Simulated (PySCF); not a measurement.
# C5H10N2SSi: NMR shielding calculation

The run: NMR shielding calculation of C5H10N2SSi, SMILES N#CCC1(N[SiH2]S)CC1. Method and program: GIAO PBE0/pcSseg-1 NMR shielding, non-relativistic, gas phase (PySCF 2.14.0).

The geometry comes from this level: GFN2-xTB. It belongs to a series of runs on one base structure; here: H on C replaced by CH2CN. Figures and captions count atoms from 1; the log counts them from 0 in places.

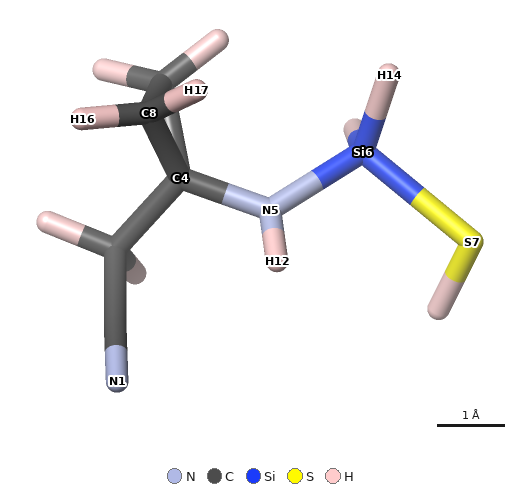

**Figure 1.** The structure (stick view, seen at a tilt; atoms are numbered from 1 in the order of the input).

## The input
```
{"job": {"kind": "nmr", "xc": "PBE0", "basis": "pcSseg-1"}, "charge": 0, "multiplicity": 1}
N     -0.977804    -3.403897    -0.272363
C     -1.079187    -2.363062    -0.733639
C     -1.178910    -1.032481    -1.278811
C     -0.603332    -0.015511    -0.293245
N      0.783178    -0.233747    -0.047049
Si     1.983937     0.976098     0.115307
S      3.823444    -0.080670     0.429577
C     -1.496923     0.473590     0.814203
C     -1.144880     1.377498    -0.333574
H     -0.617287    -0.994608    -2.217385
H     -2.228888    -0.813484    -1.484533
H      0.949630    -1.138911     0.375366
H      2.058950     1.716017    -1.141567
H      1.911990     1.859661     1.275641
H      3.725835    -0.883616    -0.617652
H     -2.502420     0.087131     0.883904
H     -1.038682     0.676487     1.769351
H     -0.469993     2.195454    -0.143885
H     -1.908462     1.607302    -1.061618
```

The first line tells a small driver script what to run in PySCF; the rest is the geometry in Å.

Launch command:
```bash
OMP_NUM_THREADS=1 python <driver script> task.json out
```

## Output
```
coarse grid: 17008 points
cycle   1  E = -992.9159983005  dE =  1.300e+00  |g| = 5.726e-01  |ddm| = 4.078e+00
cycle   2  E = -992.7793056508  dE =  1.367e-01  |g| = 9.929e-01  |ddm| = 1.359e+00
cycle   3  E = -992.9888132792  dE = -2.095e-01  |g| = 2.071e-01  |ddm| = 8.573e-01
cycle   4  E = -992.9978481702  dE = -9.035e-03  |g| = 5.137e-02  |ddm| = 1.827e-01
cycle   5  E = -992.9983473966  dE = -4.992e-04  |g| = 1.685e-02  |ddm| = 5.660e-02
cycle   6  E = -992.9984091542  dE = -6.176e-05  |g| = 4.020e-03  |ddm| = 2.020e-02
cycle   7  E = -992.9984124084  dE = -3.254e-06  |g| = 1.125e-03  |ddm| = 5.222e-03
final grid: 155416 points
cycle   8  E = -993.0497612302  dE = -4.987e-05  |g| = 8.312e-03  |ddm| = 4.115e-02
cycle   9  E = -993.0497552030  dE =  6.027e-06  |g| = 9.717e-03  |ddm| = 1.895e-02
cycle  10  E = -993.0497782494  dE = -2.305e-05  |g| = 1.066e-03  |ddm| = 1.051e-02
cycle  11  E = -993.0497784889  dE = -2.395e-07  |g| = 3.013e-04  |ddm| = 1.340e-03
cycle  12  E = -993.0497785035  dE = -1.456e-08  |g| = 1.543e-04  |ddm| = 3.445e-04
cycle  13  E = -993.0497785079  dE = -4.464e-09  |g| = 6.323e-05  |ddm| = 1.333e-04
cycle  14  E = -993.0497785088  dE = -8.320e-10  |g| = 1.224e-05  |ddm| = 5.389e-05
```

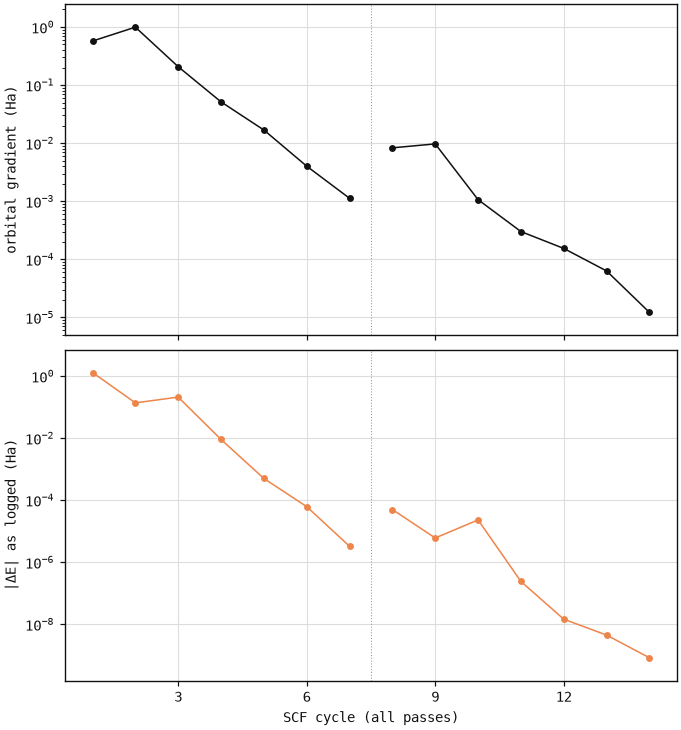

**Figure 2.** Convergence of the self-consistent field: orbital gradient and size of the energy change against the SCF cycle. The dotted line marks the change from a coarse to the final integration grid. The first 7 cycles use a coarse grid, the final grid takes over at cycle 8, and the field converges after 14 cycles in all.

```
converged SCF energy = -993.0497785088

GIAO shielding tensors (ppm)
atom      isotropic    diamagn.    paramagn.     s11        s22        s33       span
  0 N      -34.502     340.273    -374.775   -209.975   -196.664    303.135    513.111
  1 C       63.908     261.243    -197.335    -52.719    -46.406    290.850    343.569
  2 C      155.740     246.669     -90.929    136.498    150.348    180.374     43.876
  3 C      150.960     245.102     -94.142    120.426    133.654    198.798     78.372
  4 N      215.961     327.511    -111.550    170.914    204.113    272.857    101.944
  5 Si     385.006     880.814    -495.808    341.729    379.451    433.838     92.109
  6 S      750.517    1057.605    -307.088    653.392    706.725    891.435    238.043
  7 C      171.929     253.218     -81.290    133.632    175.786    206.368     72.735
  8 C      172.851     254.342     -81.490    142.121    175.817    200.616     58.494
  9 H       28.828      28.444       0.384     24.371     28.112     33.999      9.628
 10 H       30.211      28.811       1.400     24.495     29.264     36.873     12.378
 11 H       30.265      37.547      -7.283     20.431     32.323     38.040     17.609
 12 H       26.367      30.267      -3.900     21.728     26.032     31.341      9.613
 13 H       26.696      29.693      -2.998     21.948     25.999     32.140     10.193
 14 H       31.406      31.806      -0.400     23.271     28.605     42.341     19.071
 15 H       31.019      32.389      -1.370     25.425     27.703     39.930     14.504
 16 H       31.127      32.621      -1.494     25.504     28.971     38.907     13.403
 17 H       30.716      32.885      -2.168     24.691     28.992     38.467     13.776
 18 H       31.124      31.900      -0.776     25.201     27.848     40.323     15.122
```

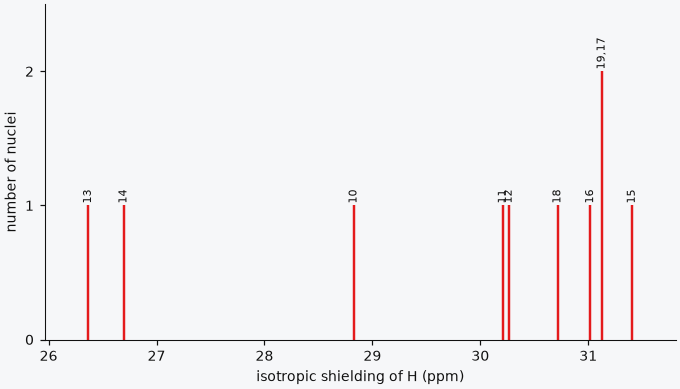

**Figure 3.** Isotropic shieldings of the hydrogen nuclei in this fixed geometry, labelled by atom number; shielding grows to the right, so chemical shift grows to the left. The least shielded is H13 (26.4 ppm), the most shielded H15 (31.4 ppm).

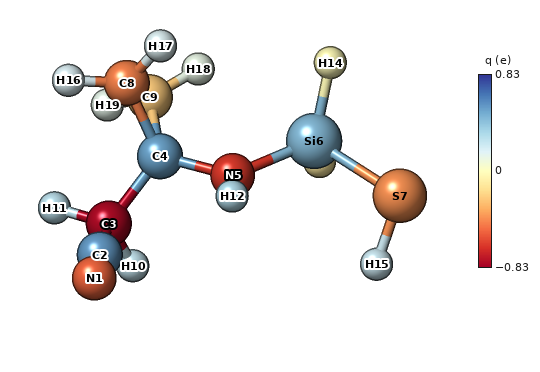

**Figure 4.** ESP-fitted charges, as the colour of each atom (ball-and-stick view, seen at a tilt; atoms are numbered from 1 in the order of the input). By element: N −0.63 to −0.51, C −0.79 to +0.54, Si +0.44, S −0.40 and H −0.11 to +0.30 e.

## Results in brief

```tsv
quantity	value
outcome	converged
total energy	−993.049779 hartree
HOMO	−7.24 eV
LUMO	0.17 eV
dipole moment	4.31 D
isotropic shielding, N	−34.5 to 216.0 ppm
isotropic shielding, C	63.9 to 172.9 ppm
isotropic shielding, Si	385.0 ppm
isotropic shielding, S	750.5 ppm
isotropic shielding, H	26.4 to 31.4 ppm
hardware	1 CPU thread, shared host
wall time	86 s
peak memory	1 GiB
```

Hardware used: one thread of Arm Neoverse N1. The machine was shared with other jobs.
